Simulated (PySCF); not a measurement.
Si₂H₆S: geometry relaxation

The run: geometry relaxation of Si₂H₆S, SMILES [SiH3][SiH2]S. Method and program: PBE0-D3(BJ)/def2-SVP geometry optimisation, gas phase (PySCF 2.14.0).

It belongs to a series of runs on one base structure; here: H on Si replaced by SH.

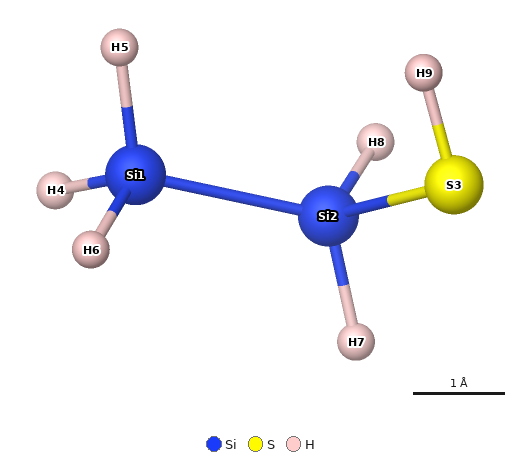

The input geometry (ball-and-stick view, seen at a tilt; atoms are numbered from 1 in the order of the input). Bond lengths as drawn: H–S 1.32 Å, H–Si 1.45 to 1.49 Å, Si–Si 2.28 Å and S–Si 2.15 Å.

The input
```
{"job": {"xc": "PBE0", "basis": "def2-SVP", "d3": "d3bj", "grid": 1, "shake": 0.01, "kind": "geom"}, "charge": 0, "multiplicity": 1}
Si    -1.279190     0.492580     0.141840
Si     0.527520    -0.866800    -0.162490
S      2.287350    -0.026990     0.743960
H     -2.418380    -0.072170    -0.545620
H     -1.087580     1.844450    -0.446570
H     -1.654970     0.713030     1.543410
H      0.492890    -2.156680     0.514060
H      0.926710    -1.101520    -1.559820
H      2.263460     1.156950     0.164740
```

The first line tells a small driver script what to run in PySCF; the rest is the geometry in Å.

Launch command:
```bash
OMP_NUM_THREADS=1 python <driver script> task.json out
```

What the program printed
```
step   0  E = -980.10006439  max force = 0.022926
step   1  E = -980.10664584  max force = 0.005438
step   2  E = -980.10717800  max force = 0.002455
step   3  E = -980.10723285  max force = 0.000550
step   4  E = -980.10724251  max force = 0.000217
optimisation converged
```

Trajectory as extended XYZ (Å, eV, eV/Å), 5 frames, from step=0 to step=4
```
9
Properties=species:S:1:pos:R:3:forces:R:3 step=0 energy=-26669.88119
Si   -1.2792    0.4926    0.1418   -0.1216   0.6655   0.0018
Si    0.5275   -0.8668   -0.1625    1.1789   0.3023  -0.0301
S     2.2873   -0.0270    0.7440    0.2512  -0.6241   0.8219
H    -2.4184   -0.0722   -0.5456   -0.8482  -0.4661  -0.4669
H    -1.0876    1.8444   -0.4466    0.2727   0.1160  -0.1284
H    -1.6550    0.7130    1.5434    0.0378  -0.0960   0.5508
H     0.4929   -2.1567    0.5141   -0.3138  -0.6178   0.3156
H     0.9267   -1.1015   -1.5598   -0.3464  -0.0858  -0.5727
H     2.2635    1.1569    0.1647   -0.1106   0.8059  -0.4921
9
Properties=species:S:1:pos:R:3:forces:R:3 step=1 energy=-26670.06028
Si   -1.3071    0.3995    0.0515    0.1306  -0.0133   0.0307
Si    0.6368   -0.8944   -0.1796   -0.2796  -0.0509   0.0274
S     2.2883    0.0072    0.8744   -0.0423   0.2228  -0.2107
H    -2.4874   -0.1866   -0.6601    0.0624  -0.0161   0.0000
H    -1.0006    1.7384   -0.5379   -0.0640   0.0767   0.0193
H    -1.6268    0.5468    1.5009   -0.0367   0.0520   0.0368
H     0.4587   -2.2149    0.4917    0.0553  -0.0338  -0.0115
H     0.8622   -1.1220   -1.6407    0.1830  -0.0065   0.0077
H     2.2050    1.2160    0.2534   -0.0087  -0.2310   0.1004
9
Properties=species:S:1:pos:R:3:forces:R:3 step=2 energy=-26670.07476
Si   -1.3001    0.4082    0.0617    0.0566   0.0080   0.0123
Si    0.6270   -0.9071   -0.1810   -0.1262  -0.0336  -0.0113
S     2.2736    0.0122    0.8562    0.0434   0.0567  -0.0086
H    -2.4708   -0.1818   -0.6577    0.0003  -0.0126  -0.0083
H    -1.0112    1.7582   -0.5187   -0.0189   0.0008   0.0248
H    -1.6347    0.5573    1.5102    0.0053   0.0106  -0.0036
H     0.4719   -2.2315    0.4905    0.0009  -0.0028  -0.0201
H     0.9051   -1.1302   -1.6349    0.0459  -0.0095   0.0156
H     2.1684    1.2047    0.2274   -0.0073  -0.0176  -0.0008
9
Properties=species:S:1:pos:R:3:forces:R:3 step=3 energy=-26670.07625
Si   -1.2966    0.4093    0.0669    0.0048  -0.0020  -0.0034
Si    0.6225   -0.9120   -0.1813   -0.0249  -0.0044  -0.0132
S     2.2704    0.0211    0.8462    0.0283   0.0084   0.0213
H    -2.4662   -0.1802   -0.6558   -0.0039  -0.0008   0.0013
H    -1.0134    1.7638   -0.5039   -0.0002   0.0001   0.0088
H    -1.6313    0.5554    1.5155    0.0074  -0.0045   0.0028
H     0.4714   -2.2376    0.4880   -0.0053   0.0008  -0.0042
H     0.9193   -1.1366   -1.6309    0.0010  -0.0090   0.0020
H     2.1529    1.2065    0.2089   -0.0072   0.0115  -0.0153
9
Properties=species:S:1:pos:R:3:forces:R:3 step=4 energy=-26670.07652
Si   -1.2952    0.4085    0.0701   -0.0082  -0.0005  -0.0040
Si    0.6217   -0.9132   -0.1827    0.0111   0.0025  -0.0078
S     2.2702    0.0281    0.8402    0.0051  -0.0005   0.0078
H    -2.4666   -0.1789   -0.6519   -0.0024   0.0033   0.0045
H    -1.0135    1.7656   -0.4948    0.0022  -0.0005   0.0034
H    -1.6252    0.5499    1.5201    0.0047  -0.0072   0.0035
H     0.4711   -2.2384    0.4874   -0.0027   0.0015   0.0029
H     0.9216   -1.1411   -1.6310   -0.0076  -0.0057  -0.0013
H     2.1451    1.2094    0.1962   -0.0023   0.0072  -0.0091
```

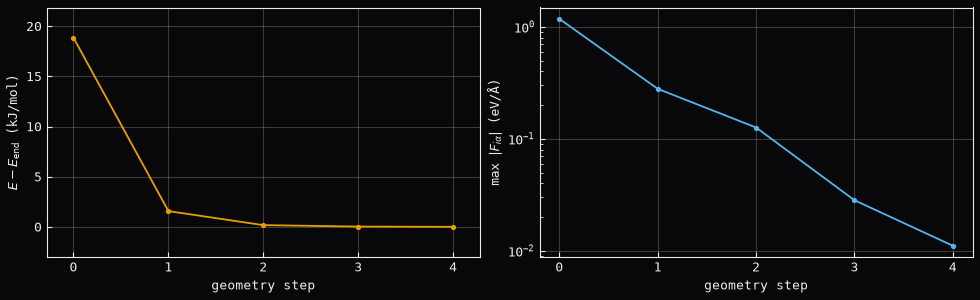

Progress of the relaxation, step by step (steps are counted from 0).

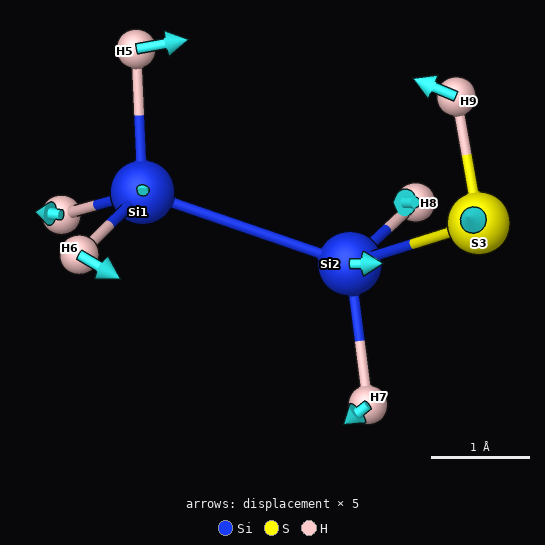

The starting structure with the displacements as teal arrows, magnified 5 times (ball-and-stick view, seen at an oblique angle). The two geometries are laid on each other by the best rigid fit. H5 moves most after the best rigid fit: 0.11 Å. Largest moves by element: H 0.11 Å, S 0.10 Å, Si 0.07 Å. Among the contacts that change: Si1–Si2 2.281 → 2.342 Å, Si1–H4 1.445 → 1.496 Å, Si2–H7 1.457 → 1.493 Å, S3–H9 1.318 → 1.351 Å. Among the angles that change: S3–Si2–H8 103.9° → 111.9°, Si1–Si2–H8 115.9° → 110.8°, Si2–Si1–H6 114.8° → 109.8°. Over 4 geometry steps the energy falls by 18.8 kJ/mol. The largest force component goes from 1.2 to 0.011 eV/Å. (Atoms are counted from 1 in the order of the input.)

Key numbers

| quantity | value |
| --- | --- |
| outcome | converged |
| total energy | −980.107243 hartree |
| dipole moment | 1.15 D |
| point group | C1 |
| hardware | 1 CPU thread, shared host |
| wall time | 12 s |
| peak memory | 0.37 GiB |

Hardware used: one thread of Arm Neoverse V1. The machine was shared with other jobs.
